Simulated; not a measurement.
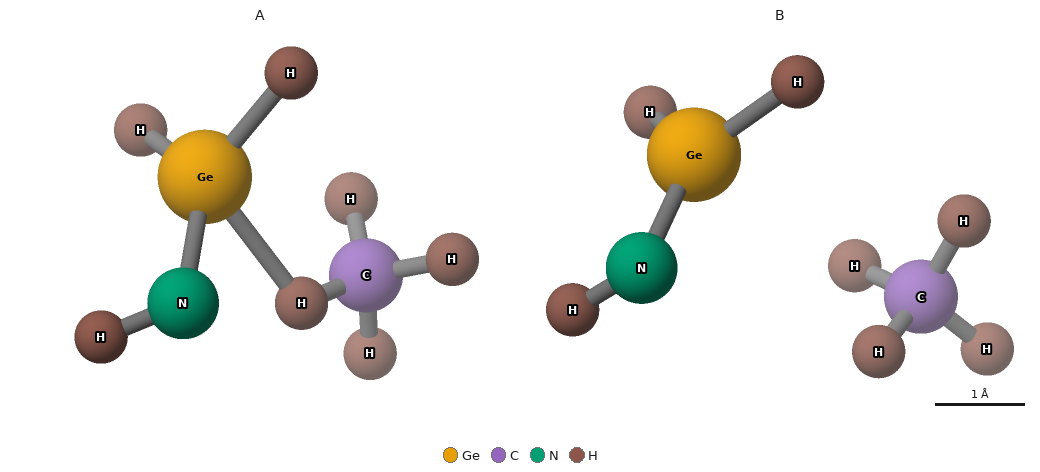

Two geometries of CH7GeN (started from a transition state, displaced along its imaginary mode), drawn at one scale. One is the start of a relaxation, the other its converged end. The picture is a ball-and-stick view, seen at a tilt.

These are results of RKS PBE0-D4/def2-TZVP, not measurements. (force threshold 0.005 eV/Å; at most 200 steps)

**Which of the two is the end point?**

Structure B is the relaxed one. The atom that moves furthest after the best rigid fit is an H atom (1.13 Å). By element the largest moves are H 1.13 Å, N 0.91 Å, C 0.60 Å, Ge 0.59 Å. Near-neighbour distances that change, for instance: Ge–H 1.855 → 3.243 Å, C–Ge 2.395 → 3.555 Å, C–H 1.009 → 1.090 Å, Ge–H 1.586 → 1.529 Å. Bonds break, among them: Ge–H (1.85 → 3.24 Å). Among the angles between lasting bonds that change: H–C–H 97.8° → 109.3°, H–C–H 121.3° → 109.8°, H–Ge–H 105.2° → 113.3°. Among other motions, groups turn about Ge–N by about 30°. The energy falls by 31.2 kcal/mol in 36 accepted moves (42 points after the start). The largest force component goes from 3.6 to 0.0015 eV/Å. The line search rejected the trial steps at points 8, 17, 18, 25, 28, 32 of the run, counted from 0. The forces were under the threshold at step 34 (counted from 0), but the run went on from there. Cost: 71 s on 4 threads of Arm Neoverse V1, on a shared host.
